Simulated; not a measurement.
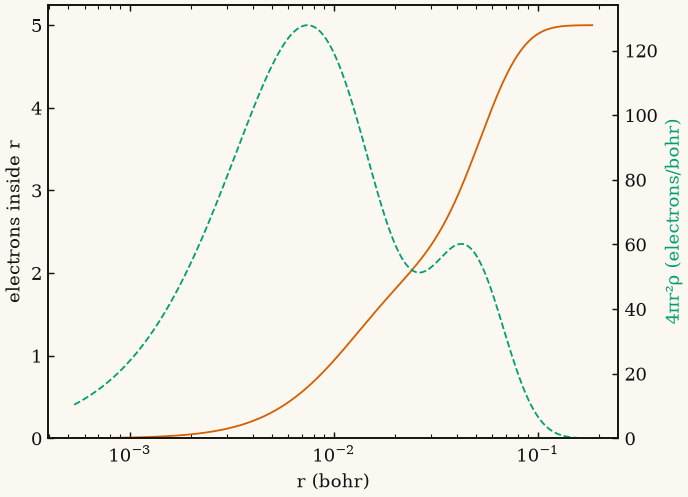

The plutonium ion Pu⁸⁹⁺; electrons: [He] 2s2 2p1. Method: scalar-relativistic Kohn-Sham, PBE, spin-unpolarised, spherical densities, finite nucleus; computed with the in-house radial solver.

The plot shows the number of electrons inside radius r (solid) and the radial density 4πr²ρ (dashed).

What does the plot show?

The count levels off at 5 electrons. Half of them lie within 0.0330 bohr, 90 % within 0.0738 bohr and 99 % within 0.112 bohr. The radial density has a minimum at 0.0263 bohr, where the count stands at 2.1; this parts the shells that the density resolves.

The run behind this took 0.05 s of wall time on one thread (processor not recorded).
